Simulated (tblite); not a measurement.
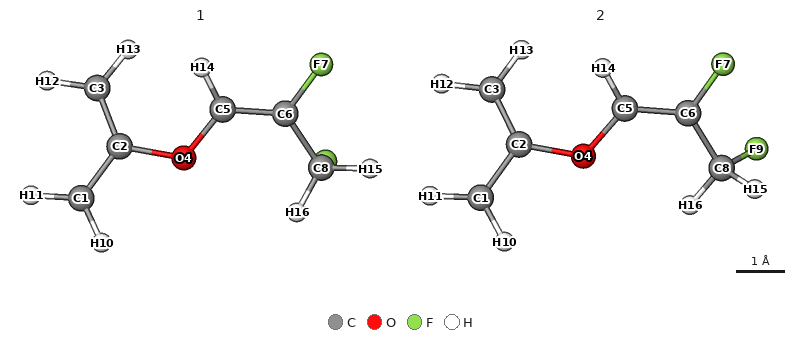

Two geometries of C$_{6}$H$_{7}$F$_{2}$O (multiplicity 2), drawn at one scale. One is the start of a relaxation, the other its converged end. Style: ball-and-stick. Shown at a tilt.

Method: tblite 0.8.0, GFN2-xTB geometry optimisation, gas phase. 

Question: Which of the two is the end point?

Answer: Structure 1 is the relaxed one. The largest move after the best rigid fit is that of F9, 0.75 Å. Largest moves by element: F 0.75 Å, H 0.62 Å, C 0.13 Å, O 0.11 Å. Near-neighbour distances that change, for instance: C1–C2 1.432 → 1.379 Å, O4–C5 1.387 → 1.349 Å, C2–C3 1.359 → 1.376 Å, C1–H10 1.088 → 1.073 Å. Among the angles between lasting bonds that change: C3–C2–O4 125.2° → 121.6°, H15–C8–H16 108.2° → 111.5°, O4–C5–H14 114.9° → 118.1°. Among other motions, groups turn about C6–C8 by about 35°. The energy falls by 0.185 eV in 79 geometry steps. Cost: 0.39 s on 1 thread of Arm Neoverse V2, with other jobs on the host.
